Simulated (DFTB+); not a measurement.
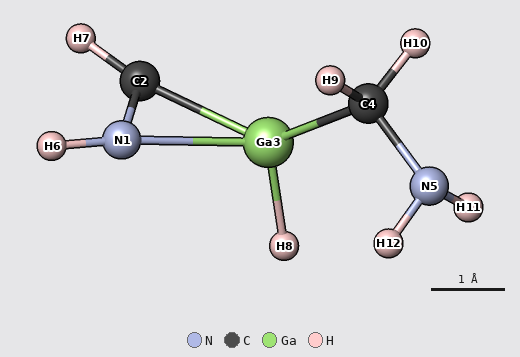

Figure 1. The structure as given in the input (ball-and-stick view, seen at a tilt; atoms are numbered from 1 in the order of the input). Sticks mark near contacts.

# Property calculation, with input and output: C₂H₇GaN₂

C₂H₇GaN₂, computed with GFN2-xTB, R-SCC, dispersion built in, COSMO solvent acetonitrile (DFTB+ 25.1).

The geometry comes from this level: GFN2-xTB.

## The input (dftb_in.hsd)
```
# GFN2-XTB single point with population analysis
Geometry = xyzFormat {
  <<< "mol.xyz"
}

Hamiltonian = xTB {
  Method = "GFN2-xTB"
  Solvation = Cosmo {
    Solvent = fromName {
      "acetonitrile"
    }
    RadiiScaling = {
      N = 1.2
      C = 1.2
      Ga = 1.2
      H = 1.2
    }
    AngularGrid = 194
    FreeEnergyShift [kcal/mol] = 0.0
    Solver = DomainDecomposition {
      MaxMoment = 10
      Accuracy = 1e-08
    }
  }
}

Analysis = {
  PrintForces = Yes
  CM5 = {}
  Localise = PipekMezey {}
}

Options = {
  WriteResultsTag = Yes
}

InputVersion = 25.1
```

## File mol.xyz
```
12

N      0.161790     1.705690     1.362740
C     -1.120350     1.750390     1.230580
Ga    -0.564540    -0.063200     0.529040
C      0.102690    -0.608590    -1.367040
N      0.854190    -1.851370    -1.286930
H      0.642750     2.514670     1.772780
H     -1.667560     2.649860     1.547660
H     -0.352550    -1.149790     1.668200
H      0.758190     0.174120    -1.768650
H     -0.709210    -0.744490    -2.090870
H      0.262810    -2.613730    -0.961990
H      1.631790    -1.763570    -0.635510
```

Run as:
```bash
dftb+ > run.log
```

## The program's output
```
|  DFTB+ development version (commit: a23bfb2)

Reading input file 'dftb_in.hsd'
Parser version: 14

--------------------------------------------------------------------------------

Processed input in HSD format written to 'dftb_pin.hsd'

Starting initialization...
--------------------------------------------------------------------------------
OpenMP threads:              1
Chosen random seed:          535835029
Current stacksize:           unlimited
Mode:                        Static calculation
Self consistent charges:     Yes
SCC-tolerance:                 0.100000E-04
Max. scc iterations:                    100
Shell resolved Hubbard:      Yes
Spin polarisation:           No
Nr. of up electrons:            14.000000
Nr. of down electrons:          14.000000
Periodic boundaries:         No
Electronic solver:           Relatively robust
Mixer:                       Broyden mixer
Mixing parameter:                  0.200000
Nr. of chrg. vec. in memory:            100
Max. SCC-cycles:                        100
tblite library version:      0.3.0
-> parametrization:          GFN2-xTB
-> repulsion:                Yes
-> dispersion:               Yes
-> halogen bonding:          No
-> electrostatics:           Yes
   -> isotropic:             Yes
   -> anisotropic:           Yes
   -> third-order:           Yes
Electronic temperature:              0.950045E-03 H      0.258520E-01 eV
Initial charges:             Set automatically (system chrg:   0.000E+00)
Included shells:             N:  s, p
                             C:  s, p
                            Ga:  s, p, d
                             H:  s
Solvation:                   conductor like screening model
Dielectric constant:           3.750000E+01
Free energy shift:             0.000000E+00 H      0.000000E+00 eV
Grid points:                   2.328000E+03 total           194 per atom
Solver:                      domain decomposition
SASA model:                  No
Solvated fields rescaled:    Yes
Extra options:
                             Mulliken analysis
                             Force calculation
Force type                   original

--------------------------------------------------------------------------------

***  Geometry step: 0

 iSCC Total electronic   Diff electronic      SCC error
    1   -0.14839873E+02    0.00000000E+00    0.18603508E+01
    2   -0.14918624E+02   -0.14839873E+02    0.15801929E+01
    3   -0.14935422E+02   -0.78750467E-01    0.54604658E+00
    4   -0.14942977E+02   -0.16798016E-01    0.47317518E+00
    5   -0.14934416E+02   -0.75548603E-02    0.19841511E+00
    6   -0.14938257E+02    0.85605424E-02    0.11938495E+00
    7   -0.14938525E+02   -0.38402710E-02    0.51833554E-01
    8   -0.14939202E+02   -0.26897528E-03    0.27302138E-01
    9   -0.14939121E+02   -0.67665508E-03    0.13326141E-01
   10   -0.14939097E+02    0.81098123E-04    0.53368787E-02
   11   -0.14939082E+02    0.23986569E-04    0.18031580E-02
   12   -0.14939075E+02    0.15285745E-04    0.90316845E-03
   13   -0.14939070E+02    0.68179120E-05    0.42081662E-03
   14   -0.14939071E+02    0.50976511E-05    0.22191585E-03
   15   -0.14939072E+02   -0.12950635E-05    0.15160743E-04
   16   -0.14939072E+02   -0.11516435E-05    0.15053879E-04
   17   -0.14939073E+02   -0.18960019E-06    0.12499036E-04
   18   -0.14939073E+02   -0.94837294E-08    0.39497081E-06

Total Energy:                      -14.7863980182 H         -402.3584 eV
Extrapolated to 0K:                -14.7863980182 H         -402.3584 eV
Total Mermin free energy:          -14.7863980182 H         -402.3584 eV
Force related energy:              -14.7863980182 H         -402.3584 eV

Original localisation 0.33403248E+01
 Pipek Mezey localisation
 Initial   3.3403248162293182
 Iter:1, tol:  0.10E+00
Current localisation     6.351308 change   0.301098309459E+01
 max(alpha) -0.71E+00
 Iter:2, tol:  0.10E+00
Current localisation     6.499527 change   0.148219230124E+00
 max(alpha)  0.18E+00
 Iter:3, tol:  0.10E+00
Current localisation     6.503404 change   0.387702493939E-02
 max(alpha)  0.64E-02
 Iter:4, tol:  0.10E+00
Current localisation     6.503452 change   0.483054855049E-04
 max(alpha)  0.76E-02
 Iter:5, tol:  0.10E+00
Current localisation     6.503453 change   0.694914117361E-06
 max(alpha)  0.23E-03
 Iter:6, tol:  0.10E+00
Current localisation     6.503453 change  -0.132795729968E-07
 max(alpha) -0.19E-05
 Iter:7, tol:  0.10E+00
Current localisation     6.503453 change  -0.452007586915E-08
 max(alpha)  0.11E-04
 Iter:8, tol:  0.10E+00
Current localisation     6.503453 change   0.161199320559E-08
 max(alpha)  0.49E-06
 Iter:9, tol:  0.10E+00
Current localisation     6.503453 change  -0.190376603371E-09
 max(alpha)  0.19E-06
 Iter:10, tol:  0.10E+00
Current localisation     6.503453 change   0.156568091825E-10
 max(alpha)  0.18E-07
 Iter:11, tol:  0.10E+00
Current localisation     6.503453 change  -0.188293824976E-12
 Converged on rotation angle
 Final   6.5034531499224864
 Pipek Mezey localisation
 Initial   6.5034531499224864
 Iter:1, tol:  0.10E-01
Current localisation     7.684895 change   0.118144192740E+01
 max(alpha)  0.32E+00
 Iter:2, tol:  0.10E-01
Current localisation     7.770331 change   0.854355412439E-01
 max(alpha)  0.69E-01
 Iter:3, tol:  0.10E-01
Current localisation     7.774165 change   0.383436475696E-02
 max(alpha) -0.31E-03
 Iter:4, tol:  0.10E-01
Current localisation     7.774400 change   0.234764989838E-03
 max(alpha) -0.87E-04
 Iter:5, tol:  0.10E-01
Current localisation     7.774416 change   0.162495360865E-04
 max(alpha) -0.24E-04
 Iter:6, tol:  0.10E-01
Current localisation     7.774417 change   0.821117016159E-06
 max(alpha) -0.68E-05
 Iter:7, tol:  0.10E-01
Current localisation     7.774417 change  -0.659385532842E-07
 max(alpha) -0.19E-05
 Iter:8, tol:  0.10E-01
Current localisation     7.774417 change  -0.422844683712E-07
 max(alpha) -0.54E-06
 Iter:9, tol:  0.10E-01
Current localisation     7.774417 change  -0.138176732278E-07
 max(alpha) -0.15E-06
 Iter:10, tol:  0.10E-01
Current localisation     7.774417 change  -0.405104927381E-08
 max(alpha) -0.43E-07
 Iter:11, tol:  0.10E-01
Current localisation     7.774417 change  -0.115610543361E-08
 max(alpha) -0.12E-07
 Iter:12, tol:  0.10E-01
Current localisation     7.774417 change  -0.322338600256E-09
 Converged on rotation angle
 Final   7.7744166913995052
 Pipek Mezey localisation
 Initial   7.7744166913995052
 Iter:1, tol:  0.10E-05
Current localisation     7.787054 change   0.126371057045E-01
 max(alpha)  0.54E-01
 Iter:2, tol:  0.10E-05
Current localisation     7.787057 change   0.333379692830E-05
 max(alpha)  0.96E-03
 Iter:3, tol:  0.10E-05
Current localisation     7.787057 change   0.899047272185E-07
 max(alpha) -0.13E-05
 Iter:4, tol:  0.10E-05
Current localisation     7.787057 change   0.734008853698E-08
 max(alpha) -0.38E-06
 Iter:5, tol:  0.10E-05
Current localisation     7.787057 change   0.652676135360E-09
 max(alpha) -0.11E-06
 Iter:6, tol:  0.10E-05
Current localisation     7.787057 change   0.585380632856E-10
 max(alpha) -0.34E-07
 Iter:7, tol:  0.10E-05
Current localisation     7.787057 change   0.525712806621E-11
 max(alpha) -0.99E-08
 Iter:8, tol:  0.10E-05
Current localisation     7.787057 change   0.471622740861E-12
 max(alpha) -0.37E-08
 Iter:9, tol:  0.10E-05
Current localisation     7.787057 change   0.444089209850E-13
 Converged on rotation angle
 Final   7.7870572288627358
 Pipek Mezey localisation
 Initial   7.7870572288627358
 Iter:1, tol:  0.10E-11
Current localisation     7.787057 change   0.355271367880E-14
 max(alpha) -0.00E+00
 Iter:2, tol:  0.10E-11
Current localisation     7.787057 change   0.266453525910E-14
 max(alpha) -0.00E+00
 Iter:3, tol:  0.10E-11
Current localisation     7.787057 change   0.000000000000E+00
 Converged on rotation angle
 Final   7.7870572288627420
Final localisation   0.778705722886E+01
Cavity information written to dftbp.cosmo

--------------------------------------------------------------------------------
--------------------------------------------------------------------------------
SCC                                    +       0.51 ( 96.3%)       0.51 ( 96.4%)
Post-SCC processing                    +       0.01 (  2.1%)       0.01 (  2.1%)
--------------------------------------------------------------------------------
Missing                                +       0.01 (  1.6%)       0.01 (  1.5%)
Total                                  =       0.53 (100.0%)       0.53 (100.0%)
--------------------------------------------------------------------------------
```

## File band.out
```
 KPT            1  SPIN            1  KWEIGHT    1.0000000000000000
     1    -17.6848  2.00000
     2    -17.0610  2.00000
     3    -15.8037  2.00000
     4    -15.6478  2.00000
     5    -15.1232  2.00000
     6    -14.4047  2.00000
     7    -14.1213  2.00000
     8    -13.4952  2.00000
     9    -13.2808  2.00000
    10    -12.3781  2.00000
    11    -12.2580  2.00000
    12    -11.8331  2.00000
    13    -10.5147  2.00000
    14     -9.7318  2.00000
    15     -7.4949  0.00000
    16     -6.2317  0.00000
    17     -3.6027  0.00000
    18     -1.9543  0.00000
    19     -0.7361  0.00000
    20      0.5564  0.00000
    21      1.3622  0.00000
    22      2.3538  0.00000
    23      3.5920  0.00000
    24      4.5682  0.00000
    25      5.0255  0.00000
    26      5.4109  0.00000
    27      7.0539  0.00000
    28      9.6439  0.00000
    29     10.3948  0.00000
    30     13.6706  0.00000
    31     24.1798  0.00000
    32     35.1915  0.00000
```

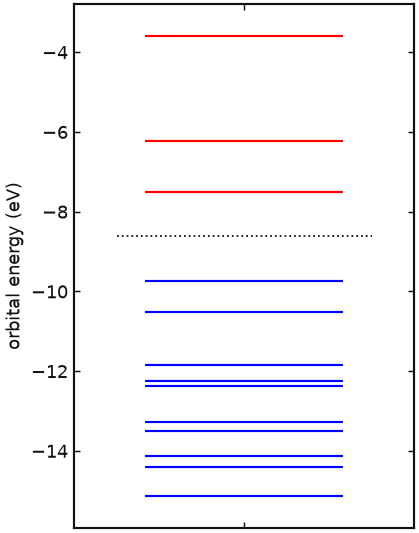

Figure 2. Orbital energies near the frontier; the dotted line parts filled from empty levels, and levels within 0.02 eV of each other stand side by side. Highest filled −9.73 eV, lowest empty −7.49 eV, 2.24 eV apart.

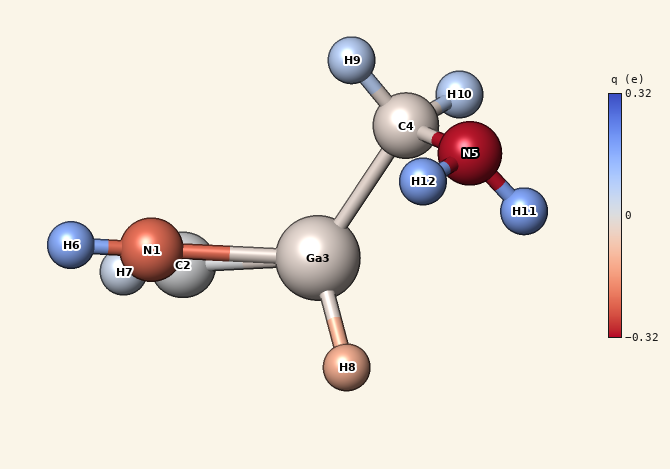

Figure 3. Mulliken charges, as the colour of each atom (ball-and-stick view, seen at a tilt; atoms are numbered from 1 in the order of the input). By element: N −0.31 to −0.22, C −0.02 to 0.00, Ga −0.02 and H −0.12 to +0.17 e.

## Key numbers

```tsv
quantity	value
outcome	converged
total energy	−14.786398 hartree
solvation energy	−0.004720 hartree
basis functions	32
largest force	0.244 eV/Å
HOMO	−9.73 eV
LUMO	−7.49 eV
dipole moment	2.19 D
hardware	1 thread of Intel Xeon (Granite Rapids), 128 GiB of memory available, shared host
wall time	0.56 s
peak memory	0.11 GiB
```
